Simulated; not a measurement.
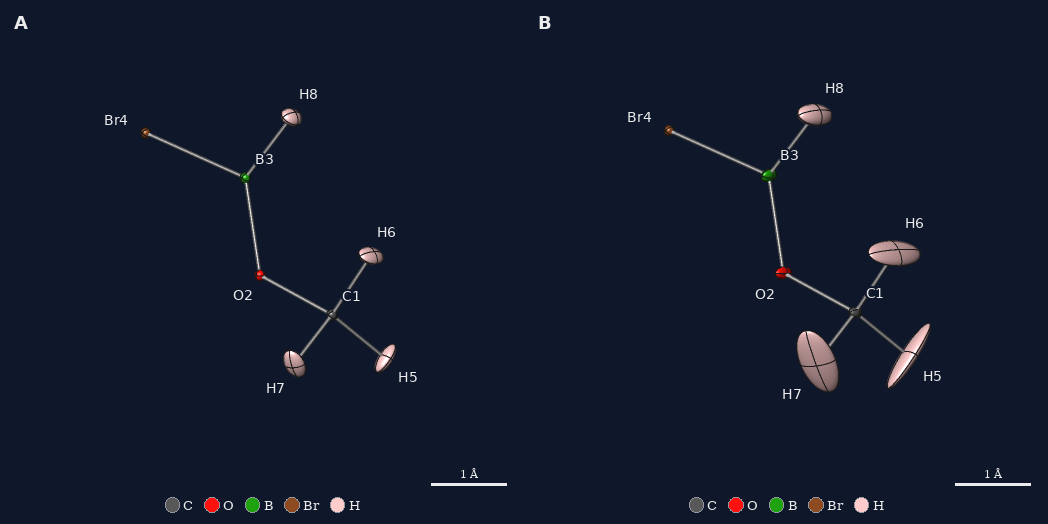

Displacement ellipsoids at the 50 % level, scaled by 0.7, from the internal vibrations of the free molecule (harmonic, no overall translation or rotation; no half-axis is drawn under 0.075 Å). Vibrations computed with RKS PBE0-D4/def2-TZVP. One panel is for 0 K (zero-point motion alone), the other for 600 K.

Which panel is for 600 K?

Answer. B.

How much does the mean-square displacement of H5 grow, and why?

Answer. U_eq goes from 0.0233 to 0.1028 Å², a factor of 4.4. Modes below kT (417 cm⁻¹ at 600 K) grow about in proportion to T, and the lowest lies at 128 cm⁻¹; the mean-square amplitude of a mode is its zero-point value times coth(ħω/2kT), which comes close to 1 only above about 3kT.

A run of the PBE0-D4/def2-TZVP vibrational analysis behind this (8 atoms in its input) needed 51 s on 2 threads (processor not recorded). The program was a development build.
